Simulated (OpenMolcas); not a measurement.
# Run report: HO₂ (charge −1), energy and gradient calculation

The run: energy and gradient calculation of HO₂ (hydroperoxide(1-)), charge −1, SMILES [O-]O. Method and program: CASSCF/ANO-S-VDZ (OpenMolcas 26.06).

The geometry comes from this level: PBE0-D4/def2-TZVPD.

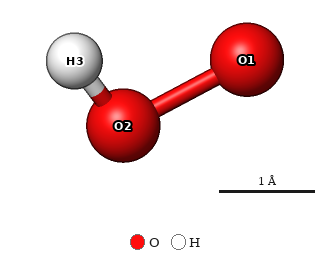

**Figure 1.** The structure (ball-and-stick view, seen at an oblique angle; atoms are numbered from 1 in the order of the input). Bond lengths as drawn: H–O 0.96 Å and O–O 1.48 Å.

### The input
```
* HO2 CASSCF

&gateway
 coord=coord.xyz
 basis=ANO-S-VDZ
 group=NoSym
 ricd

&seward

&rasscf
 fileorb=$CurrDir/step2.RasOrb
 spin=1
 nactel=2 0 0
 inactive=8
 ras2=2
 orblisting=Nothing
 orbappear=Compact

&alaska
```

### File coord.xyz
```
3

O     -0.357760     1.025590    -0.080830
O     -0.242260    -0.445880    -0.180750
H      0.600030    -0.579720     0.261570
```

Launched with:
```bash
export MOLCAS_MEM=1860
pymolcas step8.input > step8.log
```

### Log
```
--- Start Module: gateway ---

                                              &GATEWAY

                       available to each process: 1.9 GB of memory, 1 thread

++    Symmetry information:
      ---------------------

                    Character Table for C1

                             E
                    a        1  x, y, xy, Rz, z, xz, Ry, yz, Rx, I
--

++    Basis set information:
      ----------------------

      Basis set label: O.ANO-S...3S2P.

      Electronic valence basis set:
      ------------------
      Associated Effective Charge   8.000000 au
      Associated Actual Charge      8.000000 au
      Nuclear Model: Point charge

      Shell  nPrim  nBasis  Cartesian Spherical Contaminant
         s      10       3        X
         p       6       2        X

      Basis set label: H.ANO-S...2S.

      Electronic valence basis set:
      ------------------
      Associated Effective Charge   1.000000 au
      Associated Actual Charge      1.000000 au
      Nuclear Model: Point charge

      Shell  nPrim  nBasis  Cartesian Spherical Contaminant
         s       7       2        X
--

++    Molecular structure info:
      -------------------------

                    ************************************************
                    **** Cartesian Coordinates / bohr, angstrom ****
                    ************************************************

     Center  Label                x              y              z                     x              y              z
        1      O1              -0.676068       1.938084      -0.152747             -0.357760       1.025590      -0.080830
        2      O2              -0.457805      -0.842591      -0.341568             -0.242260      -0.445880      -0.180750
        3      H3               1.133892      -1.095512       0.494296              0.600030      -0.579720       0.261570

                    ***************************************
                    *    InterNuclear Distances / bohr    *
                    ***************************************

               1 O1            2 O2            3 H3
    1 O1       0.000000
    2 O2       2.795612        0.000000
    3 H3       3.591285        1.815527        0.000000

                    *******************************************
                    *    InterNuclear Distances / angstrom    *
                    *******************************************

               1 O1            2 O2            3 H3
    1 O1       0.000000
    2 O2       1.479374        0.000000
    3 H3       1.900426        0.960735        0.000000

                    **************************************
                    *    Valence Bond Angles / degree    *
                    **************************************
                          Atom centers                 Phi
                      1 O1       2 O2       3 H3       100.13
--

            Nuclear Potential Energy             29.52706719 au

--- Stop Module: gateway /rc=_RC_ALL_IS_WELL_ ---

--- Start Module: seward ---

                                              &SEWARD

                       available to each process: 1.9 GB of memory, 1 thread

               SEWARD will generate:
                  Multipole Moment integrals up to order  2
                  Kinetic Energy integrals
                  Nuclear Attraction integrals (point charge)
                  One-Electron Hamiltonian integrals
                  Velocity integrals
                  Orbital angular momentum around ( -0.5150   0.4976  -0.2245 )
                  Velocity quadrupole around ( -0.5150   0.4976  -0.2245 )
                  RI decomposed two-electron repulsion integrals stored Cholesky style
                   - acCD auxiliary basis
                   - CD Threshold:   1.00E-04

                   Integrals are discarded if absolute value <: 1.00E-14
                   Integral cutoff threshold is set to       <: 1.00E-16

            Nuclear Potential Energy             29.52706719 au

      Basis set specifications :
      Symmetry species         a
      Basis functions           20

--- Stop Module: seward /rc=_RC_ALL_IS_WELL_ ---

--- Start Module: rasscf ---

                                              &RASSCF

                       available to each process: 1.9 GB of memory, 1 thread

      Header of the ONEINT file:
      --------------------------

      OrdInt status: non-squared

      Cartesian coordinates in angstrom:
      -----------------------------------------------------
      No.  Label        X            Y            Z
      -----------------------------------------------------
       1   O1        -0.35776000   1.02559000  -0.08083000
       2   O2        -0.24226000  -0.44588000  -0.18075000
       3   H3         0.60003000  -0.57972000   0.26157000
      -----------------------------------------------------
      Nuclear repulsion energy =   29.52706719

++    Wave function specifications:
      -----------------------------

      Number of closed shell electrons          16
      Number of electrons in active shells       2
      Max number of holes in RAS1 space          0
      Max nr of electrons in RAS3 space          0
      Number of inactive orbitals                8
      Number of active orbitals                  2
      Number of secondary orbitals              10
      Spin quantum number                      0.0
      State symmetry                             1
--

++    Orbital specifications:
      -----------------------

      Symmetry species                           1
                                                 a
      Frozen orbitals                            0
      Inactive orbitals                          8
      Active orbitals                            2
      RAS1 orbitals                              0
      RAS2 orbitals                              2
      RAS3 orbitals                              0
      Secondary orbitals                        10
      Deleted orbitals                           0
      Number of basis functions                 20
--

++    CI expansion specifications:
      ----------------------------

      Number of CSFs                             3
      Number of spin combinations                3
      Number of determinants                     4
      Number of root(s) required                 1
      Root chosen for geometry opt.              1
      CI root used                               1

      highest root included in the CI            1
      max. size of the explicit Hamiltonian      3
--

++    Optimization specifications:
      ----------------------------

      RASSCF algorithm: LK RI/DF
      Maximum number of macro iterations       200
      Maximum number of SX iterations          100
      Threshold for RASSCF energy            1.000E-08
      Threshold for max MO rotation          1.000E-01
      Threshold for max BLB element          1.000E-04
      Level shift parameter                  5.000E-01
      Make Quasi-Newton update
--

      The MO-coefficients are taken from the file:
      step2.RasOrb
      Title: RASSCF average (pseudo-natural) orbitals

      Total molecular charge   -1.00

      ************************************************************************************************************************
      *                                            Wave function control section                                             *
      ************************************************************************************************************************

                                         RASSCF iterations: Energy and convergence statistics
                                         ----------------------------------------------------

          iter iter root      energy       change     param      element    value   shift minimum  type update hh:mm:ss
 Nr of preliminary CI iterations:   1
        1   1    4    1  -150.19627208    0.00E+00  -1.21E-05    7  10 1 -4.11E-06   0.06   0.00    SX    NO    0:00:00
        2   1    4    1  -150.19627208   -2.10E-10   9.34E-06    7  10 1 -3.28E-06   0.06   0.00    SX    NO    0:00:00
        3   1    4    1  -150.19627208   -7.11E-11  -7.16E-06    7  10 1 -2.60E-06   0.06   0.00    SX    NO    0:00:00
        4   1    3    1  -150.19627208   -4.01E-11  -5.56E-06    7  10 1 -2.06E-06   0.06   0.00    SX    NO    0:00:00
      Convergence after  4 iterations
        5   1    3    1  -150.19627208   -1.98E-11  -5.56E-06    7  10 1 -1.63E-06   0.06   0.00    SX    NO    0:00:00

      ************************************************************************************************************************
                                                      Wave function printout:
                       occupation of active orbitals, and spin coupling of open shells (u,d: Spin up or down)
      ************************************************************************************************************************

      Note: transformation to natural orbitals
      has been made, which may change the order of the CSFs.

      printout of CI-coefficients larger than  0.05 for root  1
      energy=    -150.196272
      conf/sym  11     Coeff  Weight
             1  20   0.98180 0.96392
             3  02  -0.18994 0.03608

      Natural orbitals and occupation numbers for root  1
      sym 1:   1.927849   0.072151

      ************************************************************************************************************************
      *                                                    Final results                                                     *
      ************************************************************************************************************************

++    Final optimization conditions:
      ------------------------------

      Average CI energy                            -150.19627208
      RASSCF energy for state  1                   -150.19627208
      Super-CI energy                                -0.00000000
      RASSCF energy change                           -0.00000000
      Max change in MO coefficients               4.726E-06
      Max non-diagonal density matrix element    -5.563E-06
      Maximum BLB matrix element                 -1.632E-06
      (orbital pair   7,  10 in symmetry   1)
      Norm of electronic gradient            2.476E-06
--

      Final state energy(ies):
      ------------------------

::    RASSCF root number  1 Total energy:   -150.19627208
      Von Neumann Entropy (Root   1) =  0.22400

      Mulliken population analysis for root number:  1
      -----------------------------------------------

++    Molecular charges:
      ------------------

      Mulliken charges per centre
      ---------------------------

                O1      O2      H3
      Total    8.7692  8.4750  0.7557

      N-E     -0.7692 -0.4750  0.2443

      Total electronic charge=   18.000000

      Total            charge=   -1.000000
--

      Expectation values of various properties for root number:  1
      -----------------------------------------------------------

++    Molecular properties:
      ---------------------

      Charge (e):
                      =   -1.0000
      Dipole Moment (debye):
      Origin of the operator (angstrom)=   -0.2725    0.2633   -0.1188
                   X=  1.9875E+00               Y= -2.2072E+00               Z=  8.3473E-01           Total=  3.0852E+00
      Center of Charge (angstrom)
                     X=   -0.68631137               Y=    0.72281264               Z=   -0.29259224
      Quadrupole Moment (debye*angstrom):
      Origin of the operator (angstrom)=   -0.2725    0.2633   -0.1188
                  XX= -1.3369E+01              XY= -1.1735E+00              XZ=  8.3315E-01              YY= -1.7938E+01
                  YZ= -9.4563E-01              ZZ= -1.4795E+01
      In traceless form (debye*angstrom)
                  XX=  2.9976E+00              XY= -1.7602E+00              XZ=  1.2497E+00              YY= -3.8554E+00
                  YZ= -1.4184E+00              ZZ=  8.5783E-01
--

      LoProp population analysis for root number:  1
      -----------------------------------------------

++    LoProp analysis:
      ----------------

++    Static properties:
      ------------------

      LoProp Charges per center

                   O1       O2       H3
      Nuclear      8.0000   8.0000   1.0000
      Electronic  -8.7962  -8.4752  -0.7285

      Total       -0.7962  -0.4752   0.2715
--

      Natural Bond Order analysis for root number:  1

++    Natural Bond Order analysis
      ---------------------------
      Based on LoProp computed density
      -------------------------------------------------------------------------------------
      Atom A       Atom B       Bond Order
      -------------------------------------------------------------------------------------
      NBO located      1.000 non-bonded electrons on atom O1
      NBO located      0.978 non-bonded electrons on atom O1
      NBO located      0.985 non-bonded electrons on atom O1
      NBO located      0.999 non-bonded electrons on atom O2
      The remaining    5.027 electrons are to be considered as diffuse
--

--

      Average orbitals are written to the RASORB file
      Natural orbitals for root   1 are written to the RASORB.1 file
      Spin density orbitals for root   1 are written to the SPDORB.1 file

--- Stop Module: rasscf /rc=_RC_ALL_IS_WELL_ ---

--- Start Module: alaska ---

                                              &ALASKA

                       available to each process: 1.9 GB of memory, 1 thread

                     Threshold for contributions to the gradient: 1.000E-07

                    ********************************************
                    * Symmetry Adapted Cartesian Displacements *
                    ********************************************

           Irreducible representation : a
           Basis function(s) of irrep: x, y, xy, Rz, z, xz, Ry, yz, Rx, I

 Basis Label        Type   Center Phase
   1   O1           x         1     1
   2   O1           y         1     1
   3   O1           z         1     1
   4   O2           x         2     1
   5   O2           y         2     1
   6   O2           z         2     1
   7   H3           x         3     1
   8   H3           y         3     1
   9   H3           z         3     1

                     No automatic utilization of translational and rotational invariance of the energy is employed.

 RI-ERI gradients!

 **************************************************
 *              Molecular gradients               *
 **************************************************

  Irreducible representation: a
 ------------------------------------------------------------------------------------------
                              X                       Y                       Z
 ------------------------------------------------------------------------------------------
  O1                8.57729445617827E-03   -7.30098765185616E-02   -3.41343139089439E-03
  O2               -3.01759584246541E-03    6.71524873086300E-02    5.78340622812346E-03
  H3               -5.55969861371253E-03    5.85738920992385E-03   -2.36997483722945E-03
 ------------------------------------------------------------------------------------------

--- Stop Module: alaska /rc=_RC_ALL_IS_WELL_ ---

.##################.
.# Happy landing! #.
.##################.

    Timing: Wall=2.71 User=1.25 System=0.24
```

### Summary

- outcome: converged
- total energy: −150.196272 hartree
- CASSCF energy: −150.196272 hartree
- basis functions: 20
- largest force: 3.784 eV/Å
- hardware: 1 thread of Arm Neoverse V2, 24 GiB of memory available, shared host
- wall time: 2.9 s
- peak memory: 0.086 GiB
